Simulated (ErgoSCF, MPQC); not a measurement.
# AlH2F (SMILES [H][Al]([H])[F]), step by step

Wanted: a single-point energy (singlet AlH2F, MP2/6-311G**), then a single-point energy (triplet AlH2F, ZAPT2/6-311G**), then the energy (singlet AlH2F, MP2/6-311G**), then the energy (triplet AlH2F, ZAPT2/6-311G**), then the polarisability (singlet AlH2F, BHLYP/def2-SVPD), then the polarisability (singlet AlH2F, BHLYP/def2-SVPD), then the response to a field (singlet AlH2F, BHLYP/def2-SVPD) of AlFH2. The setting varied is the frozen virtual, subspace error. 

Program for the calculation: MPQC 2.3.1, ErgoSCF 3.8.

11 further runs of the same task are left out: 11 set aside as unsound or not needed.

## Step 1: The molecule

AlH2F: 4 atoms, total charge 0, spin state singlet. SMILES: `[H][Al]([H])[F]`. Geometry: a GFN2-xTB relaxation, a rough one for these elements and not checked as a minimum.

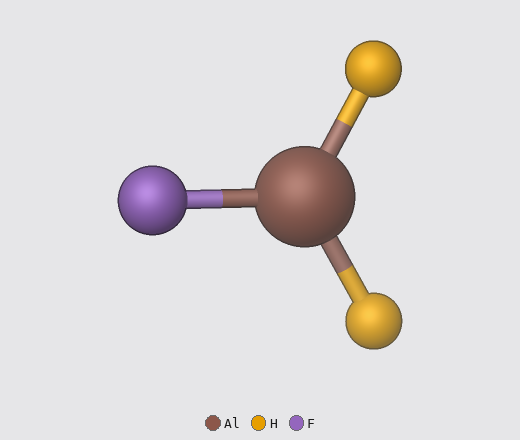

The structure, seen from a chosen angle (aluminium brown, hydrogen amber, fluorine purple).

## Step 2: A single-point energy at MP2/6-311G(d,p) (frozen virtual 2) (run 1)

job.in

```
% emacs should use -*- KeyVal -*- mode
molecule<Molecule>: (
   symmetry = c1
   unit = bohr
   { atoms geometry } = {
      Al [ 0.03703863     0.06175625     0.00177634 ]
      H  [ 2.92323624    -0.03376941     0.02660734 ]
      H  [ -1.39648871     2.56779765    -0.03669848 ]
      F  [ -1.56378616    -2.59578450     0.00831479 ]
   }
)
basis<GaussianBasisSet>: (
   name = "6-311G**"
   molecule = $:molecule
   basisdir = "."
   puream = yes
)
mpqc: (
   checkpoint = no
   savestate = no
   restart = no
   do_energy = yes
   do_gradient = no
   optimize = no
   mole<MBPT2>: (
      molecule = $:molecule
      basis = $:basis
      memory = 1000000000
      method = mp
      nfzc = 6
      nfzv = 2
      reference<CLHF>: (
         molecule = $:molecule
         basis = $:basis
         total_charge = 0
         memory = 1000000000
         print_evals = yes
         maxiter = 70
         value_accuracy = 1e-08
         guess_wavefunction<CLHF>: (
            molecule = $:molecule
            total_charge = 0
            memory = 1000000000
            value_accuracy = 1e-3
            basis<GaussianBasisSet>: (
               name = "STO-3G"
               molecule = $:molecule
            )
         )
      )
   )
)
```

The basis set 6-311G** is read from a file made from the Basis Set Exchange's data (not shown).

Launch:

```sh
$ mpqc job.in > job.out
```

Log:

```text
MPQC: Massively Parallel Quantum Chemistry
[...]
      CLSCF::init: total charge = 0
[...]
      nbasis = 16
[...]
      iter     1 energy = -337.6521580421 delta = 5.59530e-01
[...]
  LUMO is    13   A =   0.038884
  total scf energy = -342.6081782292
[...]
  MP2 correlation energy [au]:         -0.277323968210
  MP2 energy [au]:                   -342.885502197441
Value of the MolecularEnergy: -342.8855021974
[...]
        symmetry = c1
[...]
```

Run time: 2.7 s. Hardware: 1 thread of Arm Neoverse V2, shared host; peak memory 0.16 GiB.

## Step 3: The triplet: the energy at ZAPT2/6-311G(d,p) (frozen virtual 2) (run 2)

job.in, as its differences from that of step 2:

```diff
@@ -28,6 +28,6 @@
       memory = 1000000000
-      method = mp
+      method = zapt
       nfzc = 6
       nfzv = 2
-      reference<CLHF>: (
+      reference<HSOSHF>: (
          molecule = $:molecule
@@ -35,2 +35,3 @@
          total_charge = 0
+         multiplicity = 3
          memory = 1000000000
@@ -39,5 +40,6 @@
          value_accuracy = 1e-08
-         guess_wavefunction<CLHF>: (
+         guess_wavefunction<HSOSHF>: (
             molecule = $:molecule
             total_charge = 0
+            multiplicity = 3
             memory = 1000000000
```

The basis set 6-311G** is read from a file made from the Basis Set Exchange's data (not shown).

Launch:

```sh
$ mpqc job.in > job.out
```

Log:

```text
MPQC: Massively Parallel Quantum Chemistry
[...]
      HSOSSCF::init: total charge = 0
[...]
   npass  rest  nbasis  nshell  nfuncmax  ndocc  nsocc  nvir  nfzc  nfzv
[...]
      iter     1 energy = -337.2991827502 delta = 5.58694e-01
[...]
  LUMO is    14   A =   0.089158
  total scf energy = -342.3771898129
[...]
Value of the MolecularEnergy: -342.6565516121
[...]
        symmetry = c1
[...]
```

It took 9.3 s on 1 thread of Arm Neoverse V2, shared host; peak memory 0.45 GiB.

Runs 3 to 4 aren't shown in full; the table further down has their settings and results.

## Step 4: The response to a field at BHLYP/def2-SVPD (subspace error 0.0001) (run 5)

mol.xyz

```xyz
4

Al     0.019600     0.032680     0.000940
H      1.546910    -0.017870     0.014080
H     -0.738990     1.358820    -0.019420
F     -0.827520    -1.373630     0.004400
```

run.inp

```
# BHandHLYP on AlFH2
set_nthreads(1)
molecule "mol.xyz"
lr.convergence_threshold = 0.0001
scf.purification_subspace_err_limit = 0.0001
scf.convergence_threshold = 1e-06
tmpdir = "."
scf.max_number_of_iterations = 70
lr.max_iterations = 30
scf.output_mulliken_pop = 1
basis = "def2-SVPD"
get_polarisability "BHandHLYP" all 0.077
```

The basis set def2-SVPD is read from a file made from the Basis Set Exchange's data (not shown).

Launch:

```sh
$ ergo run.inp
```

Log:

```text
[...]
INDF Weighted mixed functional:
[...]
INSC Energy   1 =       -124.29632069709
[...]
INDE PURIFICATION CONVERGED after 42 iterations
[...]
INDE PURIFICATION CONVERGED after 46 iterations
[...]
INDE PURIFICATION CONVERGED after 29 iterations
[...]
INDE PURIFICATION CONVERGED after 29 iterations
[...]
INDE E(LUMO) - E(HOMO) <=          0.40269068593 =         10.95777184498 eV
[...]
INSC Energy  15 =       -343.34465482792  ( diff     -0.000000000056275 )
[...]
RESC CONVERGED after  15 iterations.
RESC FINAL ENERGY:       -343.34465482792
[...]
INSC SCF: dipole_moment_x [atomic units] =       0.28704709
INSC SCF: dipole_moment_y [atomic units] =       0.47689891
INSC SCF: dipole_moment_z [atomic units] =       0.00158952
[...]
```

On the terminal:

```text
Step  1: ssize:   2 |r|=      2.40276 shift=  0.077000
Step  2: ssize:   4 |r|=     0.911915 shift=  0.077000
Step  3: ssize:   6 |r|=     0.212937 shift=  0.077000
Step  4: ssize:   8 |r|=    0.0378278 shift=  0.077000
Step  5: ssize:  10 |r|=   0.00541099 shift=  0.077000
Step  6: ssize:  12 |r|=  0.000931283 shift=  0.077000
Step  7: ssize:  14 |r|=  0.000244623 shift=  0.077000
Response << X | X >> at freq     0.077000000:    -27.75510878
Response << Y | X >> at freq     0.077000000:     1.046714347
Response << Z | X >> at freq     0.077000000:  -0.04202144129
Step  1: ssize:   2 |r|=      2.84061 shift=  0.077000
Step  2: ssize:   4 |r|=      1.05844 shift=  0.077000
Step  3: ssize:   6 |r|=     0.229891 shift=  0.077000
Step  4: ssize:   8 |r|=    0.0362105 shift=  0.077000
Step  5: ssize:  10 |r|=   0.00543804 shift=  0.077000
Step  6: ssize:  12 |r|=  0.000949021 shift=  0.077000
Step  7: ssize:  14 |r|=   0.00019686 shift=  0.077000
Response << X | Y >> at freq     0.077000000:     1.046692488
Response << Y | Y >> at freq     0.077000000:    -26.64442138
Response << Z | Y >> at freq     0.077000000:   0.03511875089
Step  1: ssize:   2 |r|=      1.54888 shift=  0.077000
Step  2: ssize:   4 |r|=     0.329354 shift=  0.077000
Step  3: ssize:   6 |r|=    0.0446652 shift=  0.077000
Step  4: ssize:   8 |r|=   0.00731379 shift=  0.077000
Step  5: ssize:  10 |r|=   0.00278266 shift=  0.077000
Step  6: ssize:  12 |r|=  0.000381574 shift=  0.077000
Response << X | Z >> at freq     0.077000000:     -0.04202247
Response << Y | Z >> at freq     0.077000000:    0.0351186766
Response << Z | Z >> at freq     0.077000000:    -24.07403968
```

Run time: 25 s. Hardware: 1 thread of Arm Neoverse V2, shared host; peak memory 0.26 GiB.

Run 6 isn't shown in full; the table further down has it.

## Step 5: The polarisability at BHLYP/def2-SVPD (subspace error 1e-08) (run 7)

mol.xyz is that of step 4.

run.inp, as its differences from that of step 4:

```diff
@@ -4,3 +4,3 @@
 lr.convergence_threshold = 0.0001
-scf.purification_subspace_err_limit = 0.0001
+scf.purification_subspace_err_limit = 1e-08
 scf.convergence_threshold = 1e-06
```

The basis set def2-SVPD is read from a file made from the Basis Set Exchange's data (not shown).

Launch:

```sh
$ ergo run.inp
```

Log:

```text
[...]
INDF Weighted mixed functional:
[...]
INSC Energy   1 =       -124.29632069709
[...]
INDE PURIFICATION CONVERGED after 42 iterations
[...]
INDE PURIFICATION CONVERGED after 46 iterations
[...]
INDE PURIFICATION CONVERGED after 29 iterations
[...]
INDE PURIFICATION CONVERGED after 29 iterations
[...]
INDE E(LUMO) - E(HOMO) <=          0.40269068593 =         10.95777184498 eV
[...]
INSC Energy  15 =       -343.34465482792  ( diff     -0.000000000056275 )
[...]
RESC CONVERGED after  15 iterations.
RESC FINAL ENERGY:       -343.34465482792
[...]
INSC SCF: dipole_moment_x [atomic units] =       0.28704709
INSC SCF: dipole_moment_y [atomic units] =       0.47689891
INSC SCF: dipole_moment_z [atomic units] =       0.00158952
[...]
```

Standard output:

```text
Step  1: ssize:   2 |r|=      2.40276 shift=  0.077000
Step  2: ssize:   4 |r|=     0.911915 shift=  0.077000
Step  3: ssize:   6 |r|=     0.212937 shift=  0.077000
Step  4: ssize:   8 |r|=    0.0378278 shift=  0.077000
Step  5: ssize:  10 |r|=   0.00541099 shift=  0.077000
Step  6: ssize:  12 |r|=  0.000931283 shift=  0.077000
Step  7: ssize:  14 |r|=  0.000244623 shift=  0.077000
Response << X | X >> at freq     0.077000000:    -27.75510878
Response << Y | X >> at freq     0.077000000:     1.046714347
Response << Z | X >> at freq     0.077000000:  -0.04202144129
Step  1: ssize:   2 |r|=      2.84061 shift=  0.077000
Step  2: ssize:   4 |r|=      1.05844 shift=  0.077000
Step  3: ssize:   6 |r|=     0.229891 shift=  0.077000
Step  4: ssize:   8 |r|=    0.0362105 shift=  0.077000
Step  5: ssize:  10 |r|=   0.00543804 shift=  0.077000
Step  6: ssize:  12 |r|=  0.000949021 shift=  0.077000
Step  7: ssize:  14 |r|=   0.00019686 shift=  0.077000
Response << X | Y >> at freq     0.077000000:     1.046692488
Response << Y | Y >> at freq     0.077000000:    -26.64442138
Response << Z | Y >> at freq     0.077000000:   0.03511875089
Step  1: ssize:   2 |r|=      1.54888 shift=  0.077000
Step  2: ssize:   4 |r|=     0.329354 shift=  0.077000
Step  3: ssize:   6 |r|=    0.0446652 shift=  0.077000
Step  4: ssize:   8 |r|=   0.00731379 shift=  0.077000
Step  5: ssize:  10 |r|=   0.00278266 shift=  0.077000
Step  6: ssize:  12 |r|=  0.000381574 shift=  0.077000
Response << X | Z >> at freq     0.077000000:     -0.04202247
Response << Y | Z >> at freq     0.077000000:    0.0351186766
Response << Z | Z >> at freq     0.077000000:    -24.07403968
```

It took 25 s on 1 thread of Arm Neoverse V2, shared host; peak memory 0.26 GiB.

## Step 6: The series

| run | level | frozen virtual | subspace error | partner | energy (Eh) | correlation energy (mEh) | wall time |
| --- | --- | --- | --- | --- | --- | --- | --- |
| 1 | MP2/6-311G** (frozen virtual 2) | 2 | – | base | -342.885502 | -277.3 | 2.7 s |
| 2 | ZAPT2/6-311G** (frozen virtual 2) | 2 | – | triplet | -342.656552 | -279.4 | 9.3 s |
| 3 | MP2/6-311G** (frozen virtual 0) | 0 | – | base | -342.885947 | -277.8 | 2.8 s |
| 4 | ZAPT2/6-311G** (frozen virtual 0) | 0 | – | triplet | -342.656997 | -279.8 | 9.3 s |
| 5 | BHLYP/def2-SVPD (subspace error 0.0001) | – | 0.0001 | base | -343.344655 | – | 25 s |
| 6 | BHLYP/def2-SVPD (subspace error 1e-06) | – | 1e-06 | base | -343.344655 | – | 25 s |
| 7 | BHLYP/def2-SVPD (subspace error 1e-08) | – | 1e-08 | base | -343.344655 | – | 25 s |

## Step 7: Outcome

| quantity | value |
| --- | --- |
| run 7, BHLYP/def2-SVPD: total energy | -343.34465 Eh |
| run 7, BHLYP/def2-SVPD: dipole moment | 1.41 D |
| run 7, BHLYP/def2-SVPD: mean polarisability at the frequency typed | 26.2 bohr³ |

All runs together took 100 s, the longest 25 s.
